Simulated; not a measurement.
**C$_{2}$H$_{8}$N$_{2}$Si (SMILES N=CC(N)[SiH3]): density, localisation and related maps**

```xyz
13

N    -1.7999    0.2556   -0.6664
C    -0.8815    0.8869   -0.0675
C     0.2728    0.1618    0.5644
N     1.5139    0.8906    0.2946
Si    0.2945   -1.6852    0.0681
H    -2.5222    0.8865   -1.0238
H    -0.8431    1.9891    0.0281
H     0.1006    0.2124    1.6561
H     2.2704    0.5670    0.8926
H     1.8179    0.7535   -0.6685
H     0.4729   -1.8042   -1.4043
H    -0.8829   -2.4671    0.5262
H     1.5109   -2.2673    0.7155
```

These are results of RKS CAM-B3LYP/def2-SVP, not measurements.

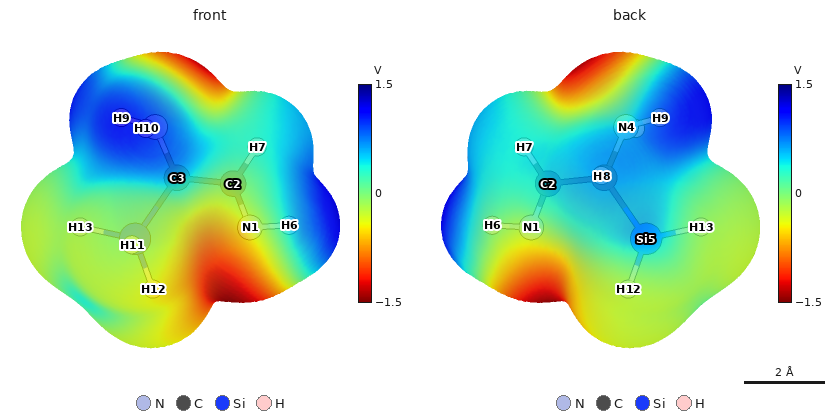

Figure 1. The molecular electrostatic potential painted on the density surface at 0.001 e/bohr³, seen from the front and from behind; the colour scale runs from red (negative) to blue (positive).

Q: Which sites attract a positive test charge, and which a negative one?

A: A positive charge is drawn to the negative regions and a negative charge to the positive ones. The most negative region (about −1.4 V) lies over N1, the most positive (about +1.2 V) over H6 and H9. N1 is a likely acceptor of a hydrogen bond.

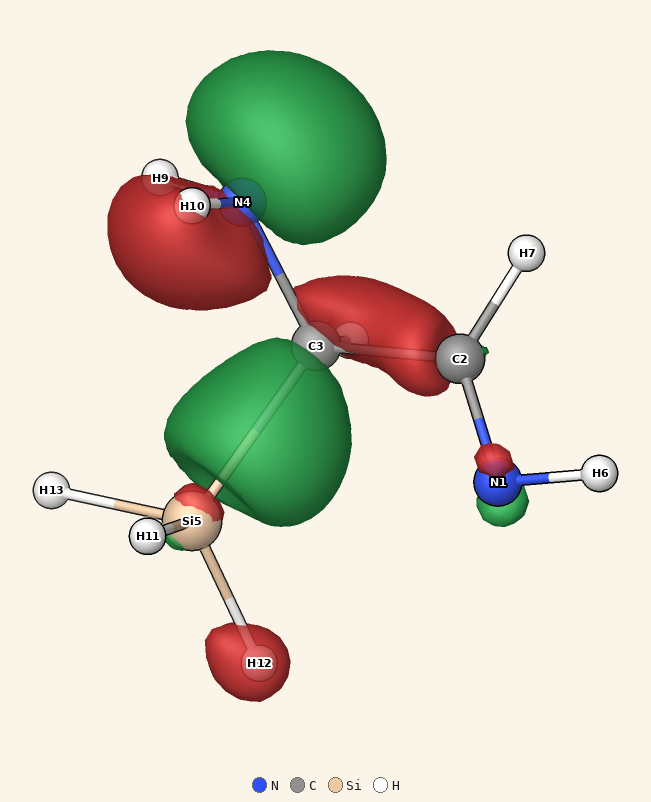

Figure 2. The HOMO at ±0.15 Å⁻³ᐟ² (green and red are the two phases), seen at a tilt.

Q: What is the character of this orbital?

A: Its weight (Hirshfeld) is mainly on N4 (about 50 %), C3 (about 15 %) and Si5 (about 10 %). Its energy is −8.00 eV.

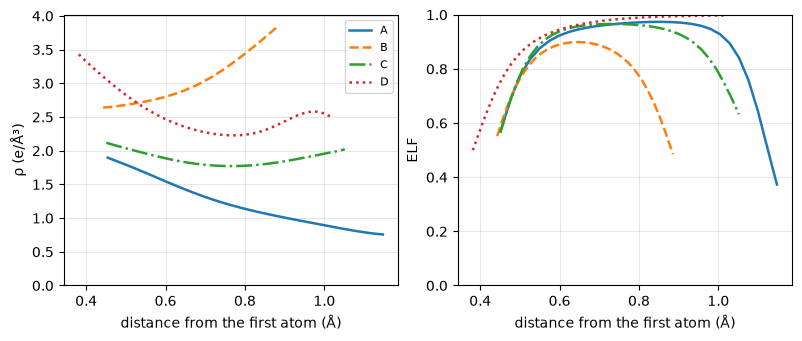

Figure 3. Electron density and ELF along straight lines between neighbouring atoms. The curves leave out the atomic cores.

Q: Which curve belongs to which contact (C–C, C–N, C–Si and N–H)? The first atom named is at distance zero.

A: Curve A: C–Si (1.91 Å): the density is about 0.94 e/Å³ at the midpoint; the ELF peaks at about 1 between the atoms (a covalent bond). Curve B: C–N (1.27 Å): ρ at the midpoint is about 2.9 e/Å³; the ELF peaks at about 0.90 between the atoms; a short, multiple covalent bond. Curve C: C–C (1.50 Å): the density is about 1.8 e/Å³ at the midpoint; the ELF peaks at about 0.95 between the atoms (a shared electron pair). Curve D: N–H (1.02 Å): the density is about 2.8 e/Å³ at the midpoint; the ELF climbs to about 1 towards the hydrogen, as it does in any bond to H; an ordinary covalent bond to hydrogen.

Time and hardware: the CAM-B3LYP/def2-SVP relaxation behind this (13 atoms in its input) took 1.7 min (wall time) on 2 threads of Arm Neoverse V2. Command: `dft run input.yaml --threads 2 --pin off --max-ram 3072MiB --backend cpu --events-out ev --progress --plain --runs-dir out`. The host was shared, and the program was a development build.
